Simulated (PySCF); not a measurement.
**C$_{2}$H$_{5}$FO$_{2}$Si: single-point calculation**

- system: C$_{2}$H$_{5}$FO$_{2}$Si
- method: CAM-B3LYP/def2-TZVP single-point energy, gas phase (PySCF 2.14.0)

The geometry comes from this level: PBE0-D3(BJ)/def2-SVP.

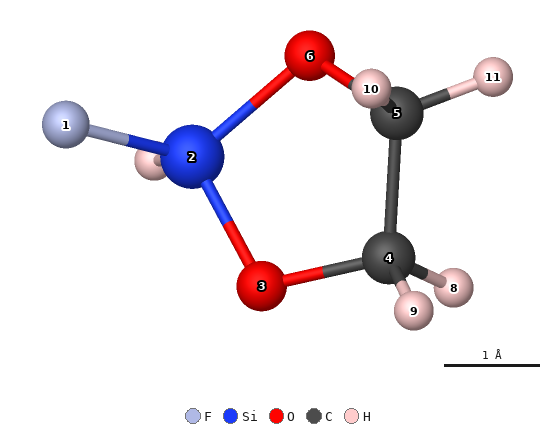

*The input geometry (ball-and-stick view, seen at a tilt; atoms are numbered from 1 in the order of the input).*

Bond lengths as drawn: C–C 1.54 Å, C–H 1.10 Å, C–O 1.42 Å, F–Si 1.61 Å, H–Si 1.47 Å and O–Si 1.66 Å.

Input file
```
{"job": {"xc": "CAM-B3LYP", "basis": "def2-TZVP", "kind": "sp"}, "charge": 0, "multiplicity": 1}
F      2.628566     0.311116    -0.596359
Si     1.451504    -0.278083     0.334802
O      0.364401    -1.128440    -0.586205
C     -0.933954    -0.582445    -0.416786
C     -0.766292     0.861561     0.079884
O      0.412039     0.897546     0.871347
H      2.109511    -1.015632     1.423914
H     -1.493061    -1.187598     0.319540
H     -1.478448    -0.621746    -1.372877
H     -0.664090     1.559988    -0.770180
H     -1.624752     1.186402     0.686956
```

The first line tells a small driver script what to run in PySCF; the rest is the geometry in Å.

Run as:
```bash
OMP_NUM_THREADS=1 python <driver script> task.json out
```

The program's output
```
coarse grid: 10160 points
cycle   1  E = -619.0120561370  dE =  9.251e-01  |g| = 1.056e+00  |ddm| = 2.585e+00
cycle   2  E = -618.8867713842  dE =  1.253e-01  |g| = 1.409e+00  |ddm| = 1.198e+00
cycle   3  E = -619.1990587530  dE = -3.123e-01  |g| = 4.365e-02  |ddm| = 7.141e-01
cycle   4  E = -619.1993865292  dE = -3.278e-04  |g| = 2.103e-02  |ddm| = 4.589e-02
cycle   5  E = -619.1994497605  dE = -6.323e-05  |g| = 1.021e-02  |ddm| = 1.865e-02
cycle   6  E = -619.1994646718  dE = -1.491e-05  |g| = 1.905e-03  |ddm| = 5.344e-03
cycle   7  E = -619.1994652708  dE = -5.990e-07  |g| = 3.645e-04  |ddm| = 1.599e-03
final grid: 95224 points
cycle   8  E = -619.1977764468  dE = -3.649e-05  |g| = 3.585e-03  |ddm| = 2.392e-02
cycle   9  E = -619.1977762368  dE =  2.100e-07  |g| = 3.796e-03  |ddm| = 4.001e-03
cycle  10  E = -619.1977788790  dE = -2.642e-06  |g| = 4.917e-04  |ddm| = 1.856e-03
cycle  11  E = -619.1977789101  dE = -3.103e-08  |g| = 2.145e-04  |ddm| = 3.665e-04
cycle  12  E = -619.1977789191  dE = -9.050e-09  |g| = 2.903e-05  |ddm| = 1.750e-04
cycle  13  E = -619.1977789192  dE = -1.346e-10  |g| = 1.386e-05  |ddm| = 2.722e-05
```

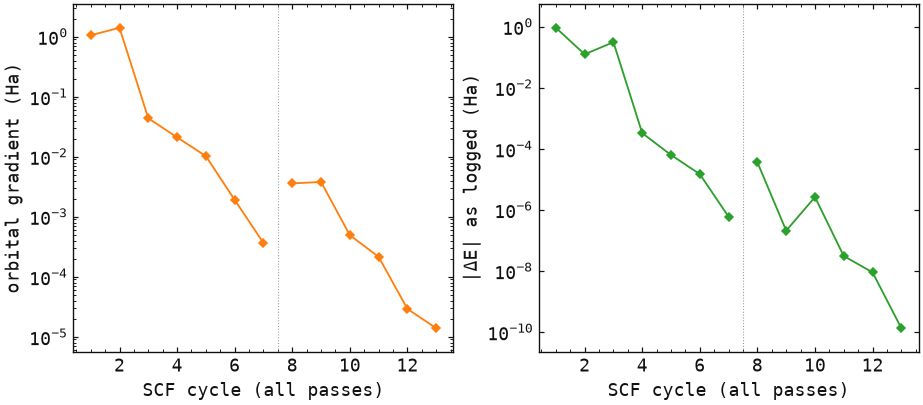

*Convergence of the self-consistent field: orbital gradient and size of the energy change against the SCF cycle. The dotted line marks the change from a coarse to the final integration grid.*

The first 7 cycles use a coarse grid, the final grid takes over at cycle 8, and the field converges after 13 cycles in all.

```
converged SCF energy = -619.1977789192
```

Summary

```tsv
quantity	value
outcome	converged
total energy	−619.197779 hartree
HOMO	−9.81 eV
LUMO	1.88 eV
dipole moment	2.32 D
hardware	1 CPU thread, shared host
wall time	17 s
peak memory	0.94 GiB
```

Hardware: one thread of Intel Xeon at 2.7 GHz. The machine was shared with other jobs.
